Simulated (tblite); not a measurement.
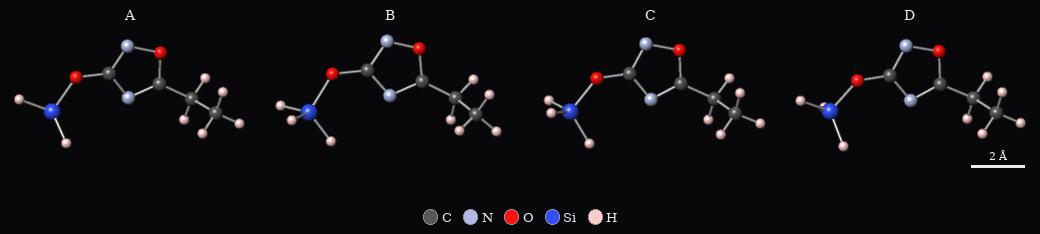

4 geometries from one relaxation of C4H8N2O2Si, in shuffled order. Style: ball-and-stick. Shown face on.

All numbers below come from GFN2-xTB geometry optimisation, gas phase in tblite. 

Put them in the order of the run, from the start to the converged end.

B, C, D, A. They are steps 0, 77, 102, 134, at +20.1 kcal/mol, +1.05 kcal/mol, +0.49 kcal/mol relative to the last. The atom that moves furthest after the best rigid fit is an H atom (1.35 Å). By element the largest moves are H 1.35 Å, N 0.45 Å, O 0.32 Å, C 0.24 Å, Si 0.12 Å. Near-neighbour distances that change, for instance: O–Si 1.733 → 1.653 Å, C–O 1.366 → 1.299 Å, N–O 1.303 → 1.365 Å, C–N 1.355 → 1.297 Å. Among the angles between lasting bonds that change: O–Si–H 106.8° → 96.9°, H–Si–H 106.1° → 114.6°, N–C–N 105.9° → 113.2°. Among other motions, torsion angles change about O–Si by about 60°. Over 134 geometry steps the energy falls by 20.1 kcal/mol. Cost: 1.6 s on 1 thread of Arm Neoverse N1 (shared host).
